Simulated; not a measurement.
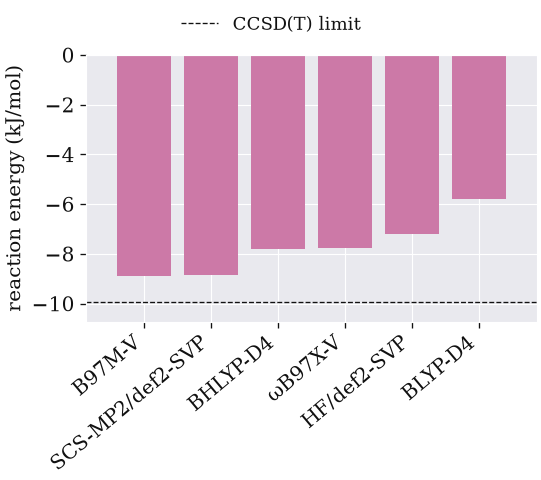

Electronic reaction energy of CH₆F₂Si₂ (C[SiH](F)[SiH2]F) + SiH₄ ([SiH4]) → CH₇FSi₂ (C[SiH](F)[SiH3]) + SiH₃F (F[SiH3]) (SMILES in brackets) at several levels (functionals in def2-TZVPP unless a basis is named), isolated molecules at PBE0-D4 triple-zeta geometries, minima by their frequencies, no zero-point or thermal terms. The line is frozen-core CCSD(T) at the basis limit (MP2 extrapolated from triple and quadruple zeta, plus CCSD(T) less MP2 in a smaller set). The distance of SCS-MP2/def2-SVP and HF/def2-SVP to the limit includes basis error.

**What range do the values span, the line included?**

From −9.9 kJ/mol (CCSD(T) limit) to −5.8 kJ/mol (BLYP-D4).

**Give the values.**

```tsv
level	kJ/mol	less CCSD(T) limit
B97M-V	−8.9	1.1
SCS-MP2/def2-SVP	−8.9	1.1
BHLYP-D4	−7.8	2.1
ωB97X-V	−7.7	2.2
HF/def2-SVP	−7.2	2.7
BLYP-D4	−5.8	4.1
CCSD(T) limit	−9.9	0.0
```

Caveats: one conformer of each flexible molecule.
